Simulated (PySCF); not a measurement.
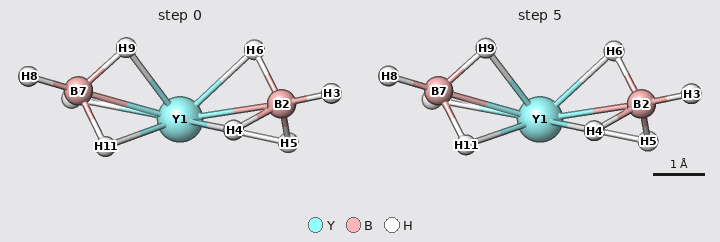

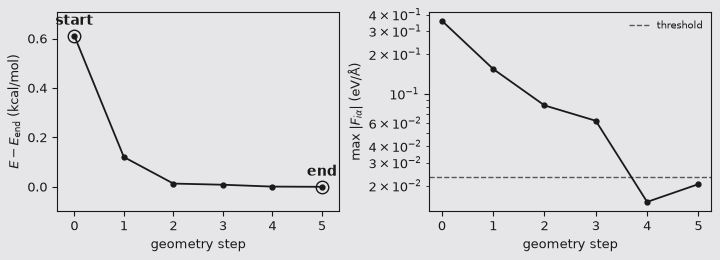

First and last geometry of a relaxation of YB$_{2}$H$_{8}$ (charge +1), with the history of the run. The picture is a ball-and-stick view, seen from a free direction.

The start is a saddle point found before, displaced along its imaginary mode.

Computed with RKS PBE0, Y def2-SVP with ECP28, B def2-SVP, H def2-SVP; non-relativistic Hamiltonian with scalar-relativistic core potentials; density fitting in PySCF 2.14.0. Set-up: symmetry kept (C2).

### Read the history and describe the run.

It converged. Over 5 geometry steps the energy falls by 0.61 kcal/mol. The largest force component goes from 0.36 to 0.021 eV/Å. The largest moves after the best rigid fit, 0.034 Å, are those of H atoms. Largest moves by element: H 0.034 Å, B 0.003 Å, Y 0.001 Å. Some distances before and after: B–H 1.297 → 1.275 Å, B–H 1.285 → 1.264 Å, H–Y 2.136 → 2.119 Å, H–Y 2.211 → 2.199 Å. The run took 16 s on 2 threads of Arm Neoverse V1, with other jobs on the host, peak memory 1.8 GiB.
